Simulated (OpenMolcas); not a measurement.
# AgH (SMILES [AgH]): B3P86/def2-TZVP (RICD fitting, core potential, fitting threshold 0.0001)

What is the energy change on altering one bond length of AgH at B3P86/def2-TZVP (RICD fitting, core potential, fitting threshold 0.0001)? 

Program for the calculation: OpenMolcas 26.06.

## 1. The molecule

AgH: 2 atoms, total charge 0, spin state singlet. SMILES: `[AgH]`. The bond length is the measured one.

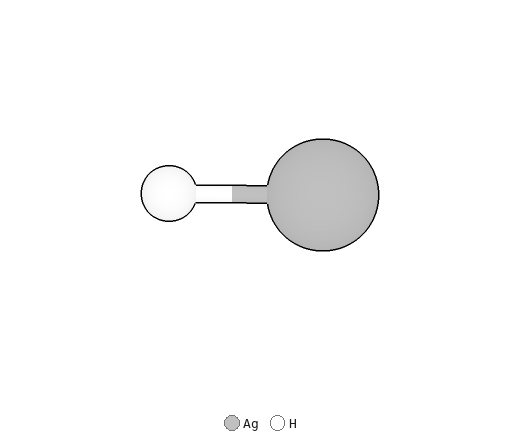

The structure, seen from a chosen angle (silver light grey, hydrogen white).

## 2. A single-point energy at B3P86/def2-TZVP (RICD fitting, core potential, fitting threshold 0.0001)

File coord.xyz:

```xyz
2

Ag     0.000000     0.000000     0.000000
H      0.000000     0.000000     1.618100
```

File job.inp:

```
* AgH Kohn-Sham DFT
&gateway
baslib=$CurrDir
coord=coord.xyz
basis=def2-TZVP
group=NoSym
ricd
cdthreshold=0.0001
&seward
&scf
ksdft=HYB_GGA_XC_B3P86
prorbitals=0
```

The basis set def2-TZVP is read from a file made from the Basis Set Exchange's data (not shown).

Launch:

```sh
$ export MOLCAS_MEM=1860
$ pymolcas job.inp > job.log
```

Output, cut to the lines that bear on the results:

```text
--- Start Module: gateway ---
[...]
--- Stop Module: gateway /rc=_RC_ALL_IS_WELL_ ---
--- Start Module: seward ---
[...]
      Basis functions           46
--- Stop Module: seward /rc=_RC_ALL_IS_WELL_ ---
--- Start Module: scf ---
[...]
       Convergence after  12 Iterations
[...]
::    Total KS-DFT energy                            -147.7370253499
[...]
      Total spin, S                                     0.0000000000
[...]
      Total electronic charge=   20.000000
      Total            charge=   -0.000000
[...]
      Dipole Moment (debye):
      Origin of the operator (angstrom)=    0.0000    0.0000    0.0151
                   X=  8.7076E-16               Y= -6.6047E-16               Z= -2.7414E+00           Total=  2.7414E+00
      Quadrupole Moment (debye*angstrom):
[...]
--- Stop Module: scf /rc=_RC_ALL_IS_WELL_ ---
[...]
```

It took 2.5 s on 1 thread of Arm Neoverse V2, shared host; peak memory 0.095 GiB.

## 3. The distorted shape

File coord.xyz:

```xyz
2

Ag     0.000000     0.000000     0.161800
H      0.000000     0.000000     1.618100
```

File job.inp:

```
* AgH Kohn-Sham DFT
>>> EXPORT MOLCAS_PRINT=2
&GATEWAY
BASLIB=$CurrDir
COORD=coord.xyz
BASIS=def2-TZVP
GROUP=NoSym
RICD
CDTHRESHOLD=0.0001
&SEWARD
&SCF
KSDFT=HYB_GGA_XC_B3P86
PRORBITALS=0
```

The basis set def2-TZVP is read from a file made from the Basis Set Exchange's data (not shown).

Launch:

```sh
$ export MOLCAS_MEM=1860
$ pymolcas job.inp > job.log
```

Output, cut to the lines that bear on the results:

```text
--- Start Module: gateway ---
[...]
--- Stop Module: gateway /rc=_RC_ALL_IS_WELL_ ---
--- Start Module: seward ---
[...]
      Basis functions           46
--- Stop Module: seward /rc=_RC_ALL_IS_WELL_ ---
--- Start Module: scf ---
[...]
       Convergence after  12 Iterations
[...]
::    Total KS-DFT energy                            -147.7303014105
[...]
      Total spin, S                                     0.0000000000
[...]
      Total electronic charge=   20.000000
      Total            charge=   -0.000000
[...]
      Dipole Moment (debye):
      Origin of the operator (angstrom)=    0.0000    0.0000    0.1754
                   X= -5.2261E-16               Y= -1.8959E-15               Z= -2.5418E+00           Total=  2.5418E+00
      Quadrupole Moment (debye*angstrom):
[...]
--- Stop Module: scf /rc=_RC_ALL_IS_WELL_ ---
[...]
```

Run time: 2.5 s. Hardware: 1 thread of Arm Neoverse V2, shared host; peak memory 0.095 GiB.

## 4. Summary of results

Level: B3P86/def2-TZVP (RICD fitting, core potential, fitting threshold 0.0001).

| quantity | value |
| --- | --- |
| first shape: total energy | -147.73703 Eh |
| first shape: dipole moment | 2.74 D |
| first shape: HOMO energy | -6.91 eV |
| first shape: LUMO energy | -2.45 eV |
| first shape: HOMO–LUMO gap | 4.46 eV |
| distorted shape: total energy | -147.73030 Eh |
| distorted shape: dipole moment | 2.54 D |
| distorted shape: HOMO energy | -6.86 eV |
| distorted shape: LUMO energy | -2.25 eV |
| distorted shape: HOMO–LUMO gap | 4.61 eV |
| energy change with the Ag1–H2 bond shortened from 1.618 to 1.456 Å | 0.183 eV |

What this shows: With the Ag1–H2 bond shortened from 1.618 to 1.456 Å the energy rises by 0.18 eV (4.2 kcal/mol). The first shape isn't relaxed at this level, so the change isn't measured from a minimum.
